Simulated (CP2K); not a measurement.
# C2H7NSi (SMILES C=C[SiH2]N): GFN2-xTB

What is the vertical ionisation energy of C2H7NSi at GFN2-xTB? 

Program for the calculation: CP2K 2026.2.

5 further runs of the same task are left out: 2 that didn't finish, 3 set aside as unsound or not needed. Runs told in other sessions of the task aren't counted.

**1. Starting point**

C2H7NSi: 11 atoms, total charge 0, spin state singlet. SMILES: `C=C[SiH2]N`. The coordinates come from a PBE0-D4/def2-TZVP relaxation. This is one conformer, not always the lowest.

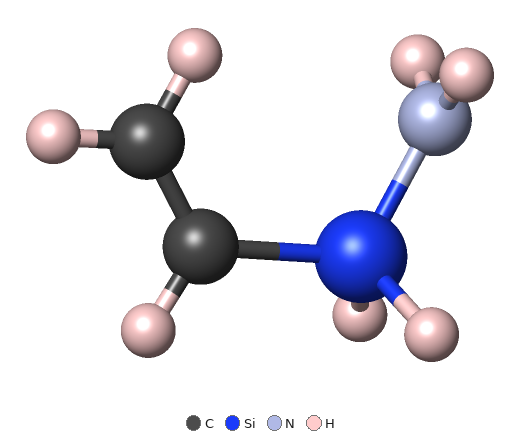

The structure, seen from a chosen angle (carbon dark grey, silicon blue, nitrogen light blue, hydrogen pink).

**2. A single-point energy at GFN2-xTB**

Contents of molecule.inp:

```
&GLOBAL
   PROJECT molecule
   RUN_TYPE ENERGY
   PRINT_LEVEL MEDIUM
&END GLOBAL

&FORCE_EVAL
   METHOD QS
   &DFT
      &QS
         METHOD XTB
         EPS_DEFAULT 1.0E-10
         &XTB
            GFN_TYPE TBLITE
            &TBLITE
               METHOD GFN2
            &END TBLITE
            CHECK_ATOMIC_CHARGES F
         &END XTB
      &END QS
      &POISSON
         PERIODIC NONE
         POISSON_SOLVER ANALYTIC
      &END POISSON
      &SCF
         SCF_GUESS ATOMIC
         EPS_SCF 1.0E-07
         MAX_SCF 150
         ADDED_MOS 2
         &DIAGONALIZATION
            ALGORITHM STANDARD
         &END DIAGONALIZATION
         &MIXING
            METHOD DIRECT_P_MIXING
            ALPHA 0.4
         &END MIXING
      &END SCF
      &PRINT
         &MOMENTS
            PERIODIC F
            REFERENCE COM
            MAX_MOMENT 1
         &END MOMENTS
         &MO ON
            ENERGIES T
            OCCUPATION_NUMBERS T
            NDIGITS 6
            &EACH
               QS_SCF 0
            &END EACH
            ADD_LAST NUMERIC
         &END MO
         &HIRSHFELD OFF
         &END HIRSHFELD
      &END PRINT
   &END DFT
   &SUBSYS
      &CELL
         ABC 19.1 20.4 19.7
         PERIODIC NONE
      &END CELL
      &COORD
         SCALED T
         C    0.43747120   0.56057598   0.43290609
         C    0.47754450   0.55428186   0.48773350
         Si   0.50409948   0.47324755   0.52313959
         N    0.47302094   0.40662010   0.47942386
         H    0.42223560   0.60800735   0.41261675
         H    0.41806283   0.51786029   0.40579442
         H    0.49553927   0.59879657   0.51293655
         H    0.47807853   0.46873284   0.59420558
         H    0.58193717   0.46970833   0.52331218
         H    0.49406806   0.39278186   0.43487056
         H    0.42293194   0.39199265   0.48373350
      &END COORD
   &END SUBSYS
&END FORCE_EVAL
```

Started as:

```console
$ OMP_NUM_THREADS=1 cp2k.psmp molecule.inp > molecule.out
```

Log:

```text
CP2K| version string:                                       CP2K version 2026.2
[...]
 GLOBAL| Method name                                                        CP2K
[...]
 GLOBAL| Run type                                                         ENERGY
[...]
                             - Atoms:                                         11
[...]
                             - Spherical basis functions:                     28
[...]
 Number of electrons:                                                         24
[...]
  *** SCF run converged in    21 steps ***
[...]
  Fermi energy:                                                -0.25474925245090
[...]
 TB_DIPOLE| Moment [Debye]         -0.14735522      -0.75424704      -0.21869507
 TB_DIPOLE| Derivative [a.u.]       0.00000000       0.00000000       0.00000000
[...]
 ENERGY| Total FORCE_EVAL ( QS ) energy [hartree]            -12.465730553756726
[...]
```

Wall time 0.28 s (1 thread of Arm Neoverse V1, shared host).

**3. The doublet cation**

Contents of job.inp:

```
&GLOBAL
  PROJECT_NAME job
  RUN_TYPE ENERGY
  PRINT_LEVEL MEDIUM
&END GLOBAL

&FORCE_EVAL
  METHOD QS
  &DFT
    CHARGE 1
    MULTIPLICITY 2
    LSD T
    # Quickstep
    &QS
      METHOD XTB
      EPS_DEFAULT 1.0E-10
      &XTB
        GFN_TYPE TBLITE
        &TBLITE
          METHOD GFN2
        &END TBLITE
        CHECK_ATOMIC_CHARGES F
      &END XTB
    &END QS
    # no periodic images
    &POISSON
      PERIODIC NONE
      POISSON_SOLVER ANALYTIC
    &END POISSON
    # SCF settings
    &SCF
      SCF_GUESS ATOMIC
      EPS_SCF 1.0E-07
      MAX_SCF 150
      ADDED_MOS 4
      &DIAGONALIZATION
        ALGORITHM STANDARD
      &END DIAGONALIZATION
      &MIXING
        METHOD DIRECT_P_MIXING
        ALPHA 0.4
      &END MIXING
      &SMEAR ON
        METHOD FERMI_DIRAC
        ELECTRONIC_TEMPERATURE [K] 300
        FIXED_MAGNETIC_MOMENT 1.0
      &END SMEAR
    &END SCF
    &PRINT
      &MOMENTS
        PERIODIC F
        REFERENCE COM
        MAX_MOMENT 1
      &END MOMENTS
      &MO ON
        ENERGIES T
        OCCUPATION_NUMBERS T
        NDIGITS 6
        &EACH
          QS_SCF 0
        &END EACH
        ADD_LAST NUMERIC
      &END MO
      &HIRSHFELD OFF
      &END HIRSHFELD
    &END PRINT
  &END DFT
  # structure
  &SUBSYS
    # vacuum box
    &CELL
      ABC 19.1 20.4 19.7
      PERIODIC NONE
    &END CELL
    &COORD
      SCALED T
      C    0.43747120   0.56057598   0.43290609
      C    0.47754450   0.55428186   0.48773350
      Si   0.50409948   0.47324755   0.52313959
      N    0.47302094   0.40662010   0.47942386
      H    0.42223560   0.60800735   0.41261675
      H    0.41806283   0.51786029   0.40579442
      H    0.49553927   0.59879657   0.51293655
      H    0.47807853   0.46873284   0.59420558
      H    0.58193717   0.46970833   0.52331218
      H    0.49406806   0.39278186   0.43487056
      H    0.42293194   0.39199265   0.48373350
    &END COORD
  &END SUBSYS
&END FORCE_EVAL
```

Started as:

```console
$ OMP_NUM_THREADS=1 cp2k.psmp job.inp > job.out
```

Log:

```text
CP2K| version string:                                       CP2K version 2026.2
[...]
 GLOBAL| Method name                                                        CP2K
[...]
 GLOBAL| Run type                                                         ENERGY
[...]
                             - Atoms:                                         11
[...]
                             - Spherical basis functions:                     28
[...]
 Number of electrons:                                                         12
[...]
  *** SCF run converged in    32 steps ***
[...]
  Fermi energy:                                                -0.53849957971641
[...]
 TB_DIPOLE| Moment [Debye]         -0.41051252      -0.00352794      -0.58567834
 TB_DIPOLE| Derivative [a.u.]       0.00000000       0.00000000       0.00000000
[...]
 ENERGY| Total FORCE_EVAL ( QS ) energy [hartree]            -11.983008494597032
[...]
```

Wall time 0.36 s (1 thread of Arm Neoverse V1, shared host).

**4. Summary of results**

At GFN2-xTB:

| quantity | value |
| --- | --- |
| singlet C2H7NSi: total energy | -12.46573 Eh |
| singlet C2H7NSi: dipole moment (from atomic charges alone) | 0.80 D |
| singlet C2H7NSi: HOMO energy | -10.10 eV |
| singlet C2H7NSi: LUMO energy | -6.04 eV |
| singlet C2H7NSi: HOMO–LUMO gap | 4.06 eV |
| singlet C2H7NSi: dispersion energy | -15.74 kJ/mol |
| doublet cation: total energy | -11.98301 Eh |
| doublet cation: HOMO energy (highest over α and β) | -16.39 eV |
| doublet cation: LUMO energy (lowest over α and β) | -16.09 eV |
| doublet cation: dispersion energy | -12.40 kJ/mol |
| vertical ionisation energy (to the doublet cation) | 13.136 eV |

Removing an electron at fixed nuclei costs 13.14 eV (1267 kJ/mol). xTB total energies overstate such differences by several eV unless an empirical shift is taken off; none is applied here. The dipole (singlet C2H7NSi) comes from point charges on the atoms alone, without atomic dipoles, so it is partial.
